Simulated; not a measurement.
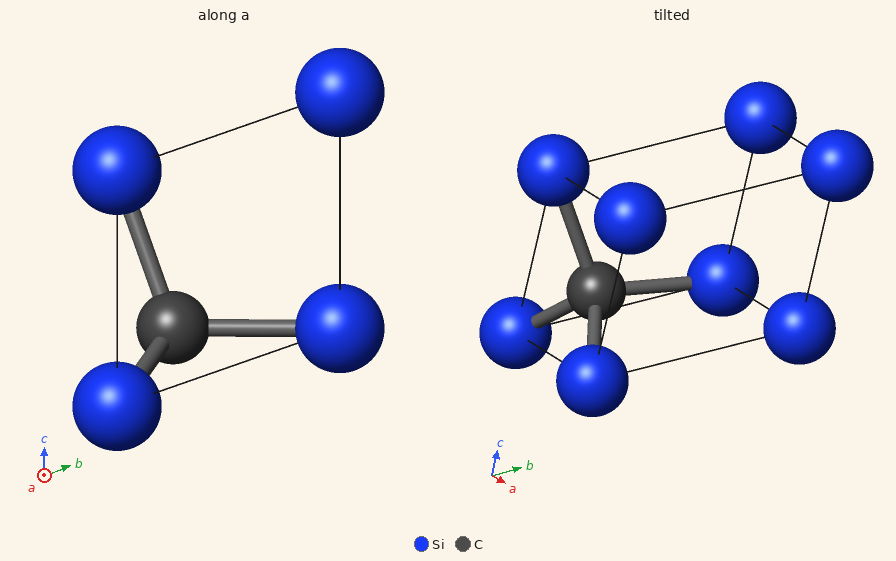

Drawn in the ball-and-stick manner and seen along the a axis and slightly off an axis. The simulation cell is drawn as a box.

Input used:
```yaml
crystal:
  lattice:
    - [-0.0169860927, 2.1828467819, 2.1828467819]
    - [2.1828467819, -0.0169860927, 2.1828467819]
    - [2.1828467819, 2.1828467819, -0.0169860927]
  atoms:
    - { symbol: Si, position: [-0.0003253515, -0.0003253515, -0.0003253515] }
    - { symbol: C, position: [0.2503253515, 0.2503253515, 0.2503253515] }
kpoints:
  mp_grid: { grid: [8, 8, 8] }
hamiltonian:
  xc: r2scan
scf:
  occupations: { method: fixed }
dielectric: {}
```
Run as:
```sh
dft run input.yaml --threads 2 --pin off --max-ram 20275MiB --backend cpu --events-out ev --progress --plain --runs-dir out
```

Method: DFT, r2SCAN, plane waves, PAW; plane waves up to 500 eV, 8×8×8 k-mesh, no spin polarisation.

Predict the gap.

Answer. A semiconductor at this level, with a gap of 1.65 eV, indirect; the smallest direct gap is 4.95 eV.

How large is ε∞?

Answer. ε∞ averages 6.6.

The structure was taken from a structure type filled with these elements by a generator (whether the compound takes this form wasn't checked). The cell was then strained or its atoms displaced on purpose. It was the input of a calculation with the program.

The run behind this (2 atoms in its input) took 16 s of wall time on 2 threads of AMD EPYC 7R13 (Zen 3), with a peak memory of 0.77 GiB. The host was shared, and the program was a development build.
